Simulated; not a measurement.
# MgO (4H polytype) (P6_3mc): the gap up the ladder of methods, part 2 of 2

Wanted: a ladder of band gaps for MgO (4H polytype) (P6_3mc), from density functionals to G0W0.

Density functionals, hybrids and G0W0, plane waves, PAW. Known limits of the many-body steps: finite bands, screening cutoff and k mesh; no spin-orbit coupling in G0W0; screening cutoff under 40 eV in some runs.

So far. Step 5 (G0W0@LDA, 6×6×2 mesh, 274 empty bands, screening to 120 …): Over 13 of 14 irreducible mesh points the G0W0 gap is 5.888 eV, direct, at k = Γ. The LDA gap of this run on the mesh is 3.690 eV. The two states that bound the G0W0 gap lie that far apart at the start, so the correction of the gap is 5.888 − 3.690 = +2.198 eV. Step 6 (G0W0@HSE06, 6×6×2 mesh, 274 empty bands, screening to …): Over 13 of 14 irreducible mesh points the G0W0 gap is 6.745 eV, direct, at k = Γ.

The structure was built from a prototype and need not be the compound's stable phase.

In doubt: masses and optical values from hybrid runs of this build are listed as unsure (steps 6, 7), which bears on the screening that GW takes from such a start.

**7. G0W0@PBE0, 6×6×2 mesh, 274 empty bands, screening to 120 eV, PAW set soft_1 files**

This step: G0W0 on PBE0, plane waves, PAW; PAW set soft_1.

input.yaml reads:

```yaml
crystal:
  lattice:
    - [3.2156474705, 0.0, 0.0]
    - [-1.6078237353, 2.7848323991, 0.0]
    - [0.0, 0.0, 10.2832698745]
  atoms:
    - { symbol: Mg, position: [0.0, 0.0, -0.0022218417] }
    - { symbol: Mg, position: [0.3333333333, 0.6666666667, 0.2491126581] }
    - { symbol: Mg, position: [0.0, 0.0, 0.4977781583] }
    - { symbol: Mg, position: [0.6666666667, 0.3333333333, 0.7491126581] }
    - { symbol: O, position: [0.0, 0.0, 0.1892272191] }
    - { symbol: O, position: [0.3333333333, 0.6666666667, 0.4388819645] }
    - { symbol: O, position: [0.0, 0.0, 0.6892272191] }
    - { symbol: O, position: [0.6666666667, 0.3333333333, 0.9388819645] }
kpoints:
  mp_grid: { grid: [6, 6, 2] }
hamiltonian:
  xc: pbe0
  pseudopotentials: { kind: paw, paw: { folder: soft_1 } }
scf:
  occupations: { method: fixed }
gw:
  n_empty_bands: 274
  ecut_chi: 120.0
  qp_bands: [v2, c2]
  qp_kpoints: band_edges
  screening: { model: contour_deformation }
```

Launch:

```bash
dft run input.yaml --threads 4 --pin off --max-ram 17510MiB --backend cpu --events-out ev --progress --plain --runs-dir out
```

Numbers of over 12 decimals in the logs are rounded to 6 here.

Output:

```text
[...]
Crystal: 8 atoms, lattice volume = 92.087 Å³
Basis set: ecut = 420 eV, 1823 PW (Γ)
Bands: 40, of which v1, the nominal top of the filled ones, is band 32 counted from 1 (31 counted from 0)
Symmetry: 12 space group operations
[...]
k-points: 14 of 72
[...]
SCF iter   1: F=—  HF=-9976.311962 eV  |F-HF|=—  |Δ(HF+E_count)|=         —  Δρ=7.24e-2  dr2=4.08e0  ethr=1.00e-1  ⟨swp⟩=7.1  Hψ=1798  notcnv=0
[...]
1    33     10.3452    -8.0736    -2.9453   -11.5984  0.8709    10.9263    10.9248  root
     1    34     10.3452    -8.0736    -2.9453   -11.5984  0.8709    10.9263    10.9248  root
[...]
12    31      2.6813   -25.4749     3.7705   -21.2676  0.8126     2.2429     2.2445  root
    12    32      3.0248   -25.9103     3.7490   -21.7828  0.8133     2.6451     2.6462  root
    12    33     13.9633    -5.0879    -3.4444    -9.0496  0.8635    14.4824    14.4806  root
    12    34     13.9633    -5.0879    -3.4444    -9.0496  0.8635    14.4824    14.4806  root
[key lines of the parts left out:]
Free energy (F): -9977.424003 eV
Fermi energy:    3.351609 eV
```

It took 5.3 min on 4 threads of Arm Neoverse V1, shared host; peak memory 1.9 GiB; 19 min of CPU time.

Numbers from this step:

* bands summed: 306
* RPA ε∞ on this mesh (eigenvalues): 2.344, 2.344, 2.364
* plane waves in the screening matrix: 265
* G0W0 gap over the corrected points: 6.970 eV
* k of the valence top: 0, 0, 0
* k of the conduction bottom: 0, 0, 0
* starting gap on the mesh: 6.143 eV
* Z at the valence top: 0.8146
* Z at the conduction bottom: 0.8770
* least direct G0W0 gap over the corrected points: 6.970 eV

Over 13 of 14 irreducible mesh points the G0W0 gap is 6.970 eV, direct, at k = Γ. The PBE0 gap of this run on the mesh is 6.143 eV. The two states that bound the G0W0 gap lie that far apart at the start, so the correction of the gap is 6.970 − 6.143 = +0.827 eV. G0W0@PBE0 against G0W0@HSE06 with 306 bands: 6.970 − 6.745 = +0.225 eV, with the same mesh, files and cutoffs, and both edges at the same k points.

**8. All levels together**

Each gap is the least one over the points named; times are wall times on shared hosts, not benchmarks. A G0W0 time includes the run's own self-consistent start. Runs with listed points see these and the mesh alone, so an edge that moves elsewhere is missed. Rows marked * are further runs, not shown as steps, whose inputs differ from the G0W0 step on the same start in the columns given; solver thresholds can differ too.

```tsv
level	mesh	files, cutoff	bands summed, screening	points	gap (eV)	valence top	conduction bottom	least direct gap (eV)	time
LDA	12×12×2	soft_1 PAW, 420 eV	-	mesh and path	3.690	Γ	Γ	3.690	6.6 s
HSE06	6×6×2	soft_1 PAW, 420 eV	-	mesh and listed points	5.430	Γ	Γ	5.430	34 s
PBE0	6×6×2	soft_1 PAW, 420 eV	-	mesh and listed points	6.143	Γ	Γ	6.143	35 s
G0W0@LDA*	6×6×2	soft_1 PAW, 420 eV	77, 36 eV	13 of 14 irreducible mesh points	5.830	Γ	Γ	5.830	19 s
G0W0@LDA*	6×6×2	soft_1 PAW, 420 eV	159, 72 eV	13 of 14 irreducible mesh points	5.699	Γ	Γ	5.699	50 s
G0W0@LDA	6×6×2	soft_1 PAW, 420 eV	306, 120 eV	13 of 14 irreducible mesh points	5.888	Γ	Γ	5.888	3.3 min
G0W0@HSE06	6×6×2	soft_1 PAW, 420 eV	306, 120 eV	13 of 14 irreducible mesh points	6.745	Γ	Γ	6.745	4.9 min
G0W0@PBE0	6×6×2	soft_1 PAW, 420 eV	306, 120 eV	13 of 14 irreducible mesh points	6.970	Γ	Γ	6.970	5.3 min
```

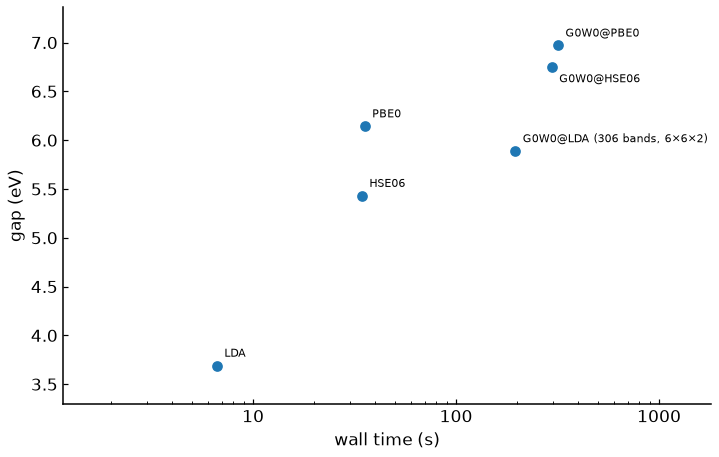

Gap against wall time for the runs shown as steps.

**9. What came out**

- LDA, over mesh and path: 3.690 eV
- HSE06, over mesh and listed points: 5.430 eV
- PBE0, over mesh and listed points: 6.143 eV
- G0W0@LDA (306 bands, 6×6×2), over 13 of 14 irreducible mesh points: 5.888 eV
- G0W0@HSE06, over 13 of 14 irreducible mesh points: 6.745 eV
- G0W0@PBE0, over 13 of 14 irreducible mesh points: 6.970 eV
- known limits: finite bands, screening cutoff and k mesh; no spin-orbit coupling in G0W0; screening cutoff under 40 eV in some runs

**Reading.** The rows run from 3.690 eV (LDA) to 6.970 eV (G0W0@PBE0). They differ in mesh, bands and screening cutoff of G0W0 and the points over which the gap was sought as well as in level, so only pairs that share these are like for like. PBE0 against HSE06: 6.143 − 5.430 = +0.713 eV, with the same mesh, files and cutoff, and both edges at the same k points. G0W0@HSE06 against G0W0@LDA with 306 bands: 6.745 − 5.888 = +0.857 eV, with the same mesh, files and cutoffs, and both edges at the same k points. G0W0@PBE0 against G0W0@HSE06 with 306 bands: 6.970 − 6.745 = +0.225 eV, with the same mesh, files and cutoffs, and both edges at the same k points. G0W0@LDA (306 bands, 6×6×2) moves the gap of its own start on the mesh by 5.888 − 3.690 = +2.198 eV, between the same two levels. Both edges that LDA shows over mesh and path lie at k points where levels were corrected. Levels at other points were not corrected, so a lower G0W0 gap elsewhere in the zone is not ruled out. G0W0@HSE06 moves the gap of its own start on the mesh by 6.745 − 5.430 = +1.315 eV, between the same two levels. Both edges that HSE06 shows over mesh and listed points lie at k points where levels were corrected. Levels at other points were not corrected, so a lower G0W0 gap elsewhere in the zone is not ruled out. G0W0@PBE0 moves the gap of its own start on the mesh by 6.970 − 6.143 = +0.827 eV, between the same two levels. Both edges that PBE0 shows over mesh and listed points lie at k points where levels were corrected. Levels at other points were not corrected, so a lower G0W0 gap elsewhere in the zone is not ruled out. For G0W0@LDA: from 77 bands and 36 eV to 306 bands and 120 eV the gap moves by 5.888 − 5.830 = +0.058 eV (rung by rung 5.830, 5.699, 5.888 eV); bands and screening cutoff rise together, so their parts are not told apart. The gap turns back along the series (5.830, 5.699, 5.888 eV), so no line is drawn and the limit is not known. The other G0W0 rows are shown at one basis each (306 bands), so their distance from the limit is not known here. The G0W0 runs are scalar-relativistic. No pair of G0W0 runs that differ in the mesh alone is shown (6×6×2 is a supercell whose nearest images lie 19 Å apart), so the error from the mesh is not known here. G0W0@LDA runs of this series with other atomic data on the same mesh, not shown as steps, give 6.033 eV (hard PAW, 930 eV, 439 bands, screening to 156 eV); where bands and cutoffs differ too, the part of the files is not isolated. A screening cutoff under 40 eV is crude: G0W0@LDA with 77 bands at 36 eV.

[Paths, hosts, dates, memory and timing lines, banners, echoed tables and standing remarks are left out of the program output.]

[Logs are printed without paths, hosts, clocks, repeated set-up lines and the standing remarks that a program may print on its own settings, such as how far it seeks lower states.]

[Runs of the session that timed out or met a known fault of the program may be left out.]

[Cells called generated may have been cut or substituted from an entry of the Crystallography Open Database or the Materials Project.]

[Hosts, paths, dates, database ids (printed as entryN), source tags and the programs' standing remarks are cut or masked in the printed files.]

[Where an RPA ε∞ is given, it is that of the G0W0 mesh and is not shown converged in it. Names of k-points follow the symmetry that the program found, which can be lower than the space group named. Band edges on a path are those of the sampled points; other points can move an edge, and change direct to indirect where valleys lie close.]

[Hybrid gaps are those of their k-mesh and are not shown converged in it.]
